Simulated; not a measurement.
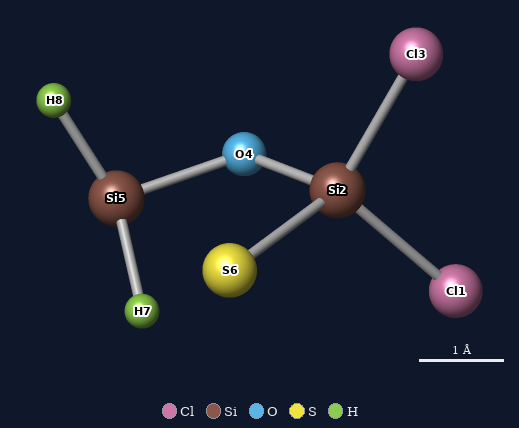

**Figure 1.** The structure as given in the input (ball-and-stick view, seen at a tilt; atoms are numbered from 1 in the order of the input). Bond lengths as drawn: Cl–Si 2.04 Å, H–Si 1.48 to 1.60 Å, O–Si 1.64 to 1.67 Å and S–Si 2.12 Å.

# Run report: Si2H2SCl2O, molecular dynamics (part 1 of 3)

The run: molecular dynamics of Si2H2SCl2O. Method and program: RHF/def2-SVP.

It belongs to a series of runs on one base structure; here: dynamics from the highest image of the converged band. Figures and captions count atoms from 1; the log counts them from 0 in places.

Input file:
```yaml
crystal:
  periodic: [false, false, false]
  atoms:
    - { symbol: Cl, position_ang: [0.324563, -2.312127, 1.601873] }
    - { symbol: Si, position_ang: [0.638489, -0.512616, 0.686096] }
    - { symbol: Cl, position_ang: [2.562854, 0.060341, 1.054818] }
    - { symbol: O, position_ang: [0.347172, -0.633317, -0.926227] }
    - { symbol: Si, position_ang: [-0.895012, 0.378446, -1.412589] }
    - { symbol: S, position_ang: [-0.783715, 0.995277, 1.151424] }
    - { symbol: H, position_ang: [-1.828929, 0.431641, -0.110763] }
    - { symbol: H, position_ang: [-0.273422, 1.535255, -2.10043] }
basis:
  gaussian: { orbitals: def2-SVP }
hamiltonian:
  xc: hf
md:
  timestep: 0.5
  n_steps: 200
  ensemble: nve
  temperature: 100.0
  initial_velocities: maxwell_boltzmann
  seed: 7362
```

Run on 2 threads of Intel Xeon (Granite Rapids), 12 GiB of memory available, shared host.

Run as:
```bash
dft run input.yaml --threads 2 --pin off --max-ram 3072MiB --backend cpu --events-out ev --progress --plain --runs-dir out
```

The program's output:
```
Engine: dft, x86_64-unknown-linux-gnu
Functional definition: HF
  exchange = exact_x
  correlation = 0
1112 factors; integrals over basis functions are off by at most 3.9e-4 eV
mean field evaluation 1: about -53599.9221 eV, gradient 3.7e1 eV
mean field evaluation 2: about -53599.9244 eV, gradient 3.7e1 eV
mean field evaluation 4: about -53603.1089 eV, gradient 3.0e0 eV
mean field evaluation 8: about -53603.1508 eV, gradient 1.4e-3 eV
mean field -53603.15079807 eV, -1969.8794583084 hartree, gradient 1.8e-5 eV, S^2 0.000000; 0 other end points of the search recorded, 0 dependent functions left out
the calculation of the forces begins
reference -53603.15079807 eV, -1969.8794583084 hartree; 44, 44 occupied and 70, 70 virtual orbitals, 1112 factors
md step     0: t =     0.00 fs  T =   100.0 K  F+E_penalty+E_count = -53603.15079807 eV  E_kin = 0.077556 eV  conserved = -53603.07324207 eV  (31 SCF iters)
these checks for a lower state are left out or cut short: starts, cluster_reference, orbital_swaps, neighbouring_geometries, increment
1112 factors; integrals over basis functions are off by at most 3.9e-4 eV
mean field evaluation 16: about -53603.1504 eV, gradient 4.0e-5 eV
mean field -53603.15042176 eV, -1969.8794444794 hartree, gradient 4.0e-5 eV, S^2 0.000000; 0 other end points of the search recorded, 0 dependent functions left out
the calculation of the forces begins
reference -53603.15042176 eV, -1969.8794444794 hartree; 44, 44 occupied and 70, 70 virtual orbitals, 1112 factors
md step     1: t =     0.50 fs  T =    99.5 K  F+E_penalty+E_count = -53603.15042176 eV  E_kin = 0.077182 eV  conserved = -53603.07323981 eV  (27 SCF iters)
[... from here on the SCF iterations and repeated set-up lines of each step are left out, up to the last step ...]
md step     2: t =     1.00 fs  T =    98.2 K  F+E_penalty+E_count = -53603.14935503 eV  E_kin = 0.076122 eV  conserved = -53603.07323286 eV  (27 SCF iters)
md step     3: t =     1.50 fs  T =    96.0 K  F+E_penalty+E_count = -53603.14770952 eV  E_kin = 0.074487 eV  conserved = -53603.07322211 eV  (27 SCF iters)
md step     4: t =     2.00 fs  T =    93.4 K  F+E_penalty+E_count = -53603.14565709 eV  E_kin = 0.072448 eV  conserved = -53603.07320901 eV  (28 SCF iters)
md step     5: t =     2.50 fs  T =    90.5 K  F+E_penalty+E_count = -53603.14340664 eV  E_kin = 0.070211 eV  conserved = -53603.07319534 eV  (27 SCF iters)
md step     6: t =     3.00 fs  T =    87.7 K  F+E_penalty+E_count = -53603.14117596 eV  E_kin = 0.067993 eV  conserved = -53603.07318290 eV  (27 SCF iters)
md step     7: t =     3.50 fs  T =    85.1 K  F+E_penalty+E_count = -53603.13916296 eV  E_kin = 0.065990 eV  conserved = -53603.07317330 eV  (28 SCF iters)
md step     8: t =     4.00 fs  T =    83.0 K  F+E_penalty+E_count = -53603.13752025 eV  E_kin = 0.064353 eV  conserved = -53603.07316772 eV  (23 SCF iters)
md step     9: t =     4.50 fs  T =    81.5 K  F+E_penalty+E_count = -53603.13633698 eV  E_kin = 0.063170 eV  conserved = -53603.07316661 eV  (23 SCF iters)
md step    10: t =     5.00 fs  T =    80.5 K  F+E_penalty+E_count = -53603.13563115 eV  E_kin = 0.062461 eV  conserved = -53603.07316976 eV  (23 SCF iters)
md step    11: t =     5.50 fs  T =    80.2 K  F+E_penalty+E_count = -53603.13535335 eV  E_kin = 0.062177 eV  conserved = -53603.07317619 eV  (27 SCF iters)
md step    12: t =     6.00 fs  T =    80.2 K  F+E_penalty+E_count = -53603.13540189 eV  E_kin = 0.062218 eV  conserved = -53603.07318438 eV  (27 SCF iters)
md step    13: t =     6.50 fs  T =    80.5 K  F+E_penalty+E_count = -53603.13564690 eV  E_kin = 0.062455 eV  conserved = -53603.07319237 eV  (27 SCF iters)
md step    14: t =     7.00 fs  T =    80.9 K  F+E_penalty+E_count = -53603.13596005 eV  E_kin = 0.062762 eV  conserved = -53603.07319829 eV  (27 SCF iters)
md step    15: t =     7.50 fs  T =    81.3 K  F+E_penalty+E_count = -53603.13624480 eV  E_kin = 0.063044 eV  conserved = -53603.07320057 eV  (27 SCF iters)
md step    16: t =     8.00 fs  T =    81.6 K  F+E_penalty+E_count = -53603.13646274 eV  E_kin = 0.063265 eV  conserved = -53603.07319787 eV  (27 SCF iters)
md step    17: t =     8.50 fs  T =    81.8 K  F+E_penalty+E_count = -53603.13665313 eV  E_kin = 0.063464 eV  conserved = -53603.07318961 eV  (26 SCF iters)
md step    18: t =     9.00 fs  T =    82.2 K  F+E_penalty+E_count = -53603.13694275 eV  E_kin = 0.063767 eV  conserved = -53603.07317570 eV  (26 SCF iters)
md step    19: t =     9.50 fs  T =    83.0 K  F+E_penalty+E_count = -53603.13754718 eV  E_kin = 0.064391 eV  conserved = -53603.07315652 eV  (26 SCF iters)
md step    20: t =    10.00 fs  T =    84.6 K  F+E_penalty+E_count = -53603.13876568 eV  E_kin = 0.065633 eV  conserved = -53603.07313265 eV  (26 SCF iters)
md step    21: t =    10.50 fs  T =    87.5 K  F+E_penalty+E_count = -53603.14097379 eV  E_kin = 0.067869 eV  conserved = -53603.07310438 eV  (26 SCF iters)
md step    22: t =    11.00 fs  T =    92.3 K  F+E_penalty+E_count = -53603.14461919 eV  E_kin = 0.071547 eV  conserved = -53603.07307181 eV  (26 SCF iters)
md step    23: t =    11.50 fs  T =    99.5 K  F+E_penalty+E_count = -53603.15022277 eV  E_kin = 0.077189 eV  conserved = -53603.07303401 eV  (32 SCF iters)
md step    24: t =    12.00 fs  T =   110.1 K  F+E_penalty+E_count = -53603.15838977 eV  E_kin = 0.085399 eV  conserved = -53603.07299041 eV  (26 SCF iters)
md step    25: t =    12.50 fs  T =   124.9 K  F+E_penalty+E_count = -53603.16982432 eV  E_kin = 0.096884 eV  conserved = -53603.07294048 eV  (25 SCF iters)
md step    26: t =    13.00 fs  T =   145.0 K  F+E_penalty+E_count = -53603.18534268 eV  E_kin = 0.112458 eV  conserved = -53603.07288496 eV  (26 SCF iters)
md step    27: t =    13.50 fs  T =   171.5 K  F+E_penalty+E_count = -53603.20586859 eV  E_kin = 0.133041 eV  conserved = -53603.07282760 eV  (26 SCF iters)
md step    28: t =    14.00 fs  T =   205.8 K  F+E_penalty+E_count = -53603.23238631 eV  E_kin = 0.159609 eV  conserved = -53603.07277755 eV  (26 SCF iters)
md step    29: t =    14.50 fs  T =   248.9 K  F+E_penalty+E_count = -53603.26581549 eV  E_kin = 0.193062 eV  conserved = -53603.07275365 eV  (26 SCF iters)
md step    30: t =    15.00 fs  T =   301.7 K  F+E_penalty+E_count = -53603.30675596 eV  E_kin = 0.233970 eV  conserved = -53603.07278632 eV  (26 SCF iters)
md step    31: t =    15.50 fs  T =   363.8 K  F+E_penalty+E_count = -53603.35505788 eV  E_kin = 0.282136 eV  conserved = -53603.07292188 eV  (27 SCF iters)
md step    32: t =    16.00 fs  T =   433.2 K  F+E_penalty+E_count = -53603.40918685 eV  E_kin = 0.335970 eV  conserved = -53603.07321649 eV  (27 SCF iters)
md step    33: t =    16.50 fs  T =   505.1 K  F+E_penalty+E_count = -53603.46546753 eV  E_kin = 0.391750 eV  conserved = -53603.07371757 eV  (26 SCF iters)
md step    34: t =    17.00 fs  T =   571.3 K  F+E_penalty+E_count = -53603.51750257 eV  E_kin = 0.443082 eV  conserved = -53603.07442086 eV  (27 SCF iters)
md step    35: t =    17.50 fs  T =   620.5 K  F+E_penalty+E_count = -53603.55641417 eV  E_kin = 0.481213 eV  conserved = -53603.07520163 eV  (27 SCF iters)
md step    36: t =    18.00 fs  T =   641.0 K  F+E_penalty+E_count = -53603.57287987 eV  E_kin = 0.497126 eV  conserved = -53603.07575402 eV  (26 SCF iters)
md step    37: t =    18.50 fs  T =   626.7 K  F+E_penalty+E_count = -53603.56171040 eV  E_kin = 0.486078 eV  conserved = -53603.07563227 eV  (26 SCF iters)
md step    38: t =    19.00 fs  T =   584.9 K  F+E_penalty+E_count = -53603.52811166 eV  E_kin = 0.453594 eV  conserved = -53603.07451794 eV  (26 SCF iters)
md step    39: t =    19.50 fs  T =   540.1 K  F+E_penalty+E_count = -53603.49157121 eV  E_kin = 0.418900 eV  conserved = -53603.07267107 eV  (26 SCF iters)
md step    40: t =    20.00 fs  T =   528.7 K  F+E_penalty+E_count = -53603.48114528 eV  E_kin = 0.410032 eV  conserved = -53603.07111305 eV  (26 SCF iters)
md step    41: t =    20.50 fs  T =   579.3 K  F+E_penalty+E_count = -53603.52030252 eV  E_kin = 0.449313 eV  conserved = -53603.07098945 eV  (26 SCF iters)
md step    42: t =    21.00 fs  T =   694.0 K  F+E_penalty+E_count = -53603.61071924 eV  E_kin = 0.538217 eV  conserved = -53603.07250258 eV  (25 SCF iters)
md step    43: t =    21.50 fs  T =   844.4 K  F+E_penalty+E_count = -53603.72959313 eV  E_kin = 0.654899 eV  conserved = -53603.07469401 eV  (26 SCF iters)
md step    44: t =    22.00 fs  T =   988.9 K  F+E_penalty+E_count = -53603.84333660 eV  E_kin = 0.766970 eV  conserved = -53603.07636659 eV  (26 SCF iters)
md step    45: t =    22.50 fs  T =  1093.6 K  F+E_penalty+E_count = -53603.92513593 eV  E_kin = 0.848170 eV  conserved = -53603.07696596 eV  (26 SCF iters)
md step    46: t =    23.00 fs  T =  1143.9 K  F+E_penalty+E_count = -53603.96383339 eV  E_kin = 0.887198 eV  conserved = -53603.07663552 eV  (26 SCF iters)
md step    47: t =    23.50 fs  T =  1143.4 K  F+E_penalty+E_count = -53603.96261335 eV  E_kin = 0.886811 eV  conserved = -53603.07580195 eV  (26 SCF iters)
md step    48: t =    24.00 fs  T =  1106.5 K  F+E_penalty+E_count = -53603.93301250 eV  E_kin = 0.858171 eV  conserved = -53603.07484180 eV  (31 SCF iters)
md step    49: t =    24.50 fs  T =  1051.2 K  F+E_penalty+E_count = -53603.88921548 eV  E_kin = 0.815240 eV  conserved = -53603.07397565 eV  (26 SCF iters)
md step    50: t =    25.00 fs  T =   994.4 K  F+E_penalty+E_count = -53603.84448206 eV  E_kin = 0.771188 eV  conserved = -53603.07329399 eV  (25 SCF iters)
md step    51: t =    25.50 fs  T =   949.9 K  F+E_penalty+E_count = -53603.80952111 eV  E_kin = 0.736708 eV  conserved = -53603.07281361 eV  (26 SCF iters)
md step    52: t =    26.00 fs  T =   927.7 K  F+E_penalty+E_count = -53603.79204083 eV  E_kin = 0.719521 eV  conserved = -53603.07252003 eV  (25 SCF iters)
md step    53: t =    26.50 fs  T =   934.1 K  F+E_penalty+E_count = -53603.79682318 eV  E_kin = 0.724426 eV  conserved = -53603.07239738 eV  (26 SCF iters)
md step    54: t =    27.00 fs  T =   971.5 K  F+E_penalty+E_count = -53603.82590310 eV  E_kin = 0.753466 eV  conserved = -53603.07243756 eV  (25 SCF iters)
md step    55: t =    27.50 fs  T =  1039.3 K  F+E_penalty+E_count = -53603.87865885 eV  E_kin = 0.806014 eV  conserved = -53603.07264526 eV  (26 SCF iters)
md step    56: t =    28.00 fs  T =  1133.0 K  F+E_penalty+E_count = -53603.95173911 eV  E_kin = 0.878704 eV  conserved = -53603.07303474 eV  (26 SCF iters)
md step    57: t =    28.50 fs  T =  1244.6 K  F+E_penalty+E_count = -53604.03887652 eV  E_kin = 0.965256 eV  conserved = -53603.07362020 eV  (26 SCF iters)
md step    58: t =    29.00 fs  T =  1362.1 K  F+E_penalty+E_count = -53604.13076787 eV  E_kin = 1.056380 eV  conserved = -53603.07438786 eV  (25 SCF iters)
md step    59: t =    29.50 fs  T =  1470.1 K  F+E_penalty+E_count = -53604.21541965 eV  E_kin = 1.140165 eV  conserved = -53603.07525443 eV  (25 SCF iters)
md step    60: t =    30.00 fs  T =  1551.9 K  F+E_penalty+E_count = -53604.27958640 eV  E_kin = 1.203572 eV  conserved = -53603.07601416 eV  (26 SCF iters)
md step    61: t =    30.50 fs  T =  1593.3 K  F+E_penalty+E_count = -53604.31201695 eV  E_kin = 1.235699 eV  conserved = -53603.07631835 eV  (26 SCF iters)
md step    62: t =    31.00 fs  T =  1589.6 K  F+E_penalty+E_count = -53604.30863741 eV  E_kin = 1.232854 eV  conserved = -53603.07578328 eV  (25 SCF iters)
md step    63: t =    31.50 fs  T =  1551.9 K  F+E_penalty+E_count = -53604.27790168 eV  E_kin = 1.203602 eV  conserved = -53603.07429947 eV  (25 SCF iters)
md step    64: t =    32.00 fs  T =  1507.8 K  F+E_penalty+E_count = -53604.24181218 eV  E_kin = 1.169415 eV  conserved = -53603.07239724 eV  (25 SCF iters)
md step    65: t =    32.50 fs  T =  1491.4 K  F+E_penalty+E_count = -53604.22783815 eV  E_kin = 1.156664 eV  conserved = -53603.07117430 eV  (26 SCF iters)
md step    66: t =    33.00 fs  T =  1523.9 K  F+E_penalty+E_count = -53604.25335939 eV  E_kin = 1.181867 eV  conserved = -53603.07149190 eV  (25 SCF iters)
md step    67: t =    33.50 fs  T =  1599.7 K  F+E_penalty+E_count = -53604.31381383 eV  E_kin = 1.240661 eV  conserved = -53603.07315321 eV  (26 SCF iters)
md step    68: t =    34.00 fs  T =  1689.6 K  F+E_penalty+E_count = -53604.38544513 eV  E_kin = 1.310351 eV  conserved = -53603.07509407 eV  (26 SCF iters)
md step    69: t =    34.50 fs  T =  1758.4 K  F+E_penalty+E_count = -53604.44010360 eV  E_kin = 1.363767 eV  conserved = -53603.07633678 eV  (26 SCF iters)
md step    70: t =    35.00 fs  T =  1782.9 K  F+E_penalty+E_count = -53604.45930348 eV  E_kin = 1.382721 eV  conserved = -53603.07658270 eV  (26 SCF iters)
md step    71: t =    35.50 fs  T =  1757.4 K  F+E_penalty+E_count = -53604.43903922 eV  E_kin = 1.362958 eV  conserved = -53603.07608091 eV  (25 SCF iters)
md step    72: t =    36.00 fs  T =  1690.9 K  F+E_penalty+E_count = -53604.38662616 eV  E_kin = 1.311391 eV  conserved = -53603.07523537 eV  (26 SCF iters)
md step    73: t =    36.50 fs  T =  1599.6 K  F+E_penalty+E_count = -53604.31490906 eV  E_kin = 1.240551 eV  conserved = -53603.07435785 eV  (30 SCF iters)
md step    74: t =    37.00 fs  T =  1500.8 K  F+E_penalty+E_count = -53604.23755157 eV  E_kin = 1.163928 eV  conserved = -53603.07362335 eV  (25 SCF iters)
md step    75: t =    37.50 fs  T =  1409.7 K  F+E_penalty+E_count = -53604.16635045 eV  E_kin = 1.093284 eV  conserved = -53603.07306682 eV  (26 SCF iters)
md step    76: t =    38.00 fs  T =  1337.9 K  F+E_penalty+E_count = -53604.11029246 eV  E_kin = 1.037596 eV  conserved = -53603.07269649 eV  (31 SCF iters)
md step    77: t =    38.50 fs  T =  1293.2 K  F+E_penalty+E_count = -53604.07541123 eV  E_kin = 1.002916 eV  conserved = -53603.07249484 eV  (31 SCF iters)
md step    78: t =    39.00 fs  T =  1279.8 K  F+E_penalty+E_count = -53604.06501244 eV  E_kin = 0.992568 eV  conserved = -53603.07244418 eV  (31 SCF iters)
md step    79: t =    39.50 fs  T =  1298.9 K  F+E_penalty+E_count = -53604.07989402 eV  E_kin = 1.007353 eV  conserved = -53603.07254131 eV  (31 SCF iters)
md step    80: t =    40.00 fs  T =  1348.2 K  F+E_penalty+E_count = -53604.11839489 eV  E_kin = 1.045598 eV  conserved = -53603.07279687 eV  (31 SCF iters)
md step    81: t =    40.50 fs  T =  1422.2 K  F+E_penalty+E_count = -53604.17624719 eV  E_kin = 1.103014 eV  conserved = -53603.07323350 eV  (31 SCF iters)
md step    82: t =    41.00 fs  T =  1511.7 K  F+E_penalty+E_count = -53604.24628882 eV  E_kin = 1.172418 eV  conserved = -53603.07387083 eV  (31 SCF iters)
md step    83: t =    41.50 fs  T =  1603.4 K  F+E_penalty+E_count = -53604.31824882 eV  E_kin = 1.243553 eV  conserved = -53603.07469558 eV  (31 SCF iters)
md step    84: t =    42.00 fs  T =  1680.6 K  F+E_penalty+E_count = -53604.37905677 eV  E_kin = 1.303423 eV  conserved = -53603.07563423 eV  (31 SCF iters)
md step    85: t =    42.50 fs  T =  1725.0 K  F+E_penalty+E_count = -53604.41430885 eV  E_kin = 1.337852 eV  conserved = -53603.07645732 eV  (31 SCF iters)
md step    86: t =    43.00 fs  T =  1721.4 K  F+E_penalty+E_count = -53604.41184659 eV  E_kin = 1.335072 eV  conserved = -53603.07677463 eV  (31 SCF iters)
md step    87: t =    43.50 fs  T =  1665.2 K  F+E_penalty+E_count = -53604.36759199 eV  E_kin = 1.291448 eV  conserved = -53603.07614425 eV  (31 SCF iters)
md step    88: t =    44.00 fs  T =  1569.6 K  F+E_penalty+E_count = -53604.29175697 eV  E_kin = 1.217335 eV  conserved = -53603.07442236 eV  (31 SCF iters)
md step    89: t =    44.50 fs  T =  1467.4 K  F+E_penalty+E_count = -53604.21025006 eV  E_kin = 1.138046 eV  conserved = -53603.07220390 eV  (30 SCF iters)
```

The run behind this (8 atoms in its input) took 3.7 min (wall time) on 2 threads of Intel Xeon 6975P-C (Granite Rapids). The machine was shared with other jobs. The program was a development build.
